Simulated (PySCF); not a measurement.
# Atomic calculation for Co³⁺

Co³⁺, configuration 1s2 2s2 2p6 3s2 3p6 3d6, multiplicity 5. Computed at this level: unrestricted PBE0, aug-cc-pVDZ, non-relativistic, point nucleus (PySCF).

**Results in brief**

```tsv
quantity	value
outcome	converged
total energy	−1380.3549 hartree
kinetic energy	1379.2556 hartree
⟨S²⟩	6.001
⟨L²⟩	6.01
SCF iterations	6
hardware	1 CPU thread, shared host
CPU time	1.2 s (integrals apart)
```

**Input file**
```python
from pyscf import gto, scf, dft, mp, cc
import basis_set_exchange as bse
mol = gto.M(atom="Co 0 0 0", charge=3, spin=4, symmetry="D2h",
            basis=gto.basis.parse(bse.get_basis("aug-cc-pVDZ", elements=["Co"], fmt="nwchem")))
mf = dft.UKS(mol, xc="PBE0")
mf.irrep_nelec = {'Ag': (5, 3), 'B1g': (1, 1), 'B2g': (1, 0), 'B3g': (1, 0), 'B1u': (2, 2), 'B2u': (2, 2), 'B3u': (2, 2)}
mf.kernel()
```

The script is an equivalent of what the driver set up; the driver started from orbitals of its own, so the log can be shorter than this script's would be, and it computed the properties (radii, ⟨L²⟩, response) afterwards. It held the occupations shell by shell, which the script's counts by irreducible representation don't always enforce.

**The program's output (extracts)**
```
damping factor = 0
level_shift factor = 0
DIIS = <class 'pyscf.scf.diis.CDIIS'>
diis_start_cycle = 1
diis_space = 10
diis_damp = 0
SCF conv_tol = 1e-09
SCF conv_tol_grad = None
number electrons alpha = 14  beta = 10
XC functionals = PBE0
    C. Adamo and V. Barone.,  J. Chem. Phys. 110, 6158 (1999)
    M. Ernzerhof and G. E. Scuseria.,  J. Chem. Phys. 110, 5029 (1999)
cycle= 1 E= -1380.3546906567  delta_E= -0.00305  |g|= 0.0296  |ddm|= 0.157
cycle= 2 E= -1380.35475336399  delta_E= -6.27e-05  |g|= 0.024  |ddm|= 0.113
cycle= 3 E= -1380.35487289728  delta_E= -0.00012  |g|= 0.000881  |ddm|= 0.0487
cycle= 4 E= -1380.35487314878  delta_E= -2.52e-07  |g|= 6.2e-05  |ddm|= 0.00263
cycle= 5 E= -1380.35487315086  delta_E= -2.07e-09  |g|= 4.01e-06  |ddm|= 0.000202
cycle= 6 E= -1380.35487315087  delta_E= -8.87e-12  |g|= 2.61e-07  |ddm|= 1.22e-05
converged SCF energy = -1380.35487315087  <S^2> = 6.0010887  2S+1 = 5.0004354
```

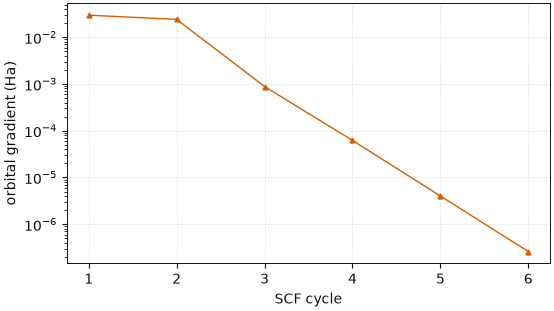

Convergence: orbital gradient against the SCF cycle. The residual falls at every step. It goes from 0.030 to 2.6×10⁻⁷ in 6 steps.

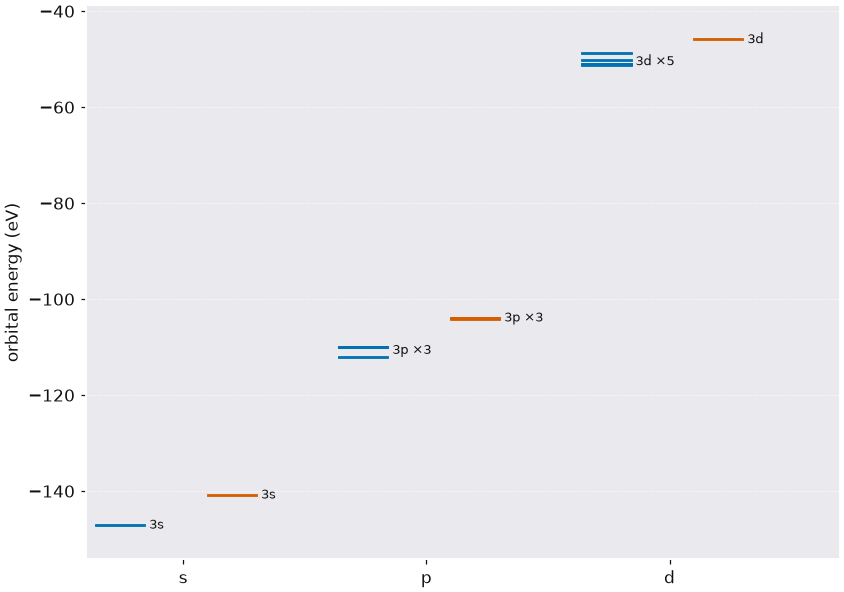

Orbital energies of the mean field, from the top down to −147.2 eV, by angular momentum, α spin at the left of each column and β at the right; ×n counts the orbitals under one label. The highest filled orbital is 3d β at −45.9 eV, the lowest empty one d β at −39.8 eV.
